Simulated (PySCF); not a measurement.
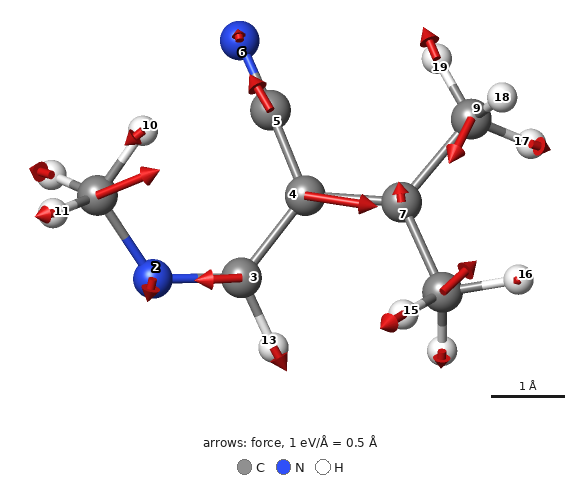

Starting geometry of C$_{7}$H$_{10}$N$_{2}$ with the computed forces as red arrows. The picture is a ball-and-stick view, seen at a tilt.

The start comes from GFN2-xTB. Its atoms were then displaced at random by about 0.01 Å.

Level of theory: PySCF 2.14.0, density-fitted response routines, PBE0-D3(BJ)/def2-SVP geometry optimisation, gas phase. 

Is this structure relaxed? If not, where do the atoms go?

Answer. It isn't relaxed: the largest force vector, on a C atom, is 2.09 eV/Å. The final displacements have little in common with the starting forces (cosine between the two patterns −0.03). Over 18 geometry steps the energy falls by 19.7 kJ/mol. An H atom moves most after the best rigid fit: 0.97 Å. Largest moves by element: H 0.97 Å, C 0.15 Å, N 0.13 Å. Some distances before and after: C–C 1.448 → 1.493 Å, C–C 1.393 → 1.432 Å, C–H 1.069 → 1.097 Å, C–H 1.127 → 1.104 Å. Among the angles between lasting bonds that change: C–C–C 120.0° → 117.1°, C–N–C 124.8° → 122.0°, H–C–H 109.2° → 106.7°. Among other motions, groups turn about C–C by about 55°.

Time and hardware: the PBE0-D3(BJ)/def2-SVP geometry optimisation behind this (19 atoms in its input) took 4.9 min of wall time on one thread of Arm Neoverse V1, with a peak memory of 0.72 GiB. The host was shared with other jobs, which can slow a run.
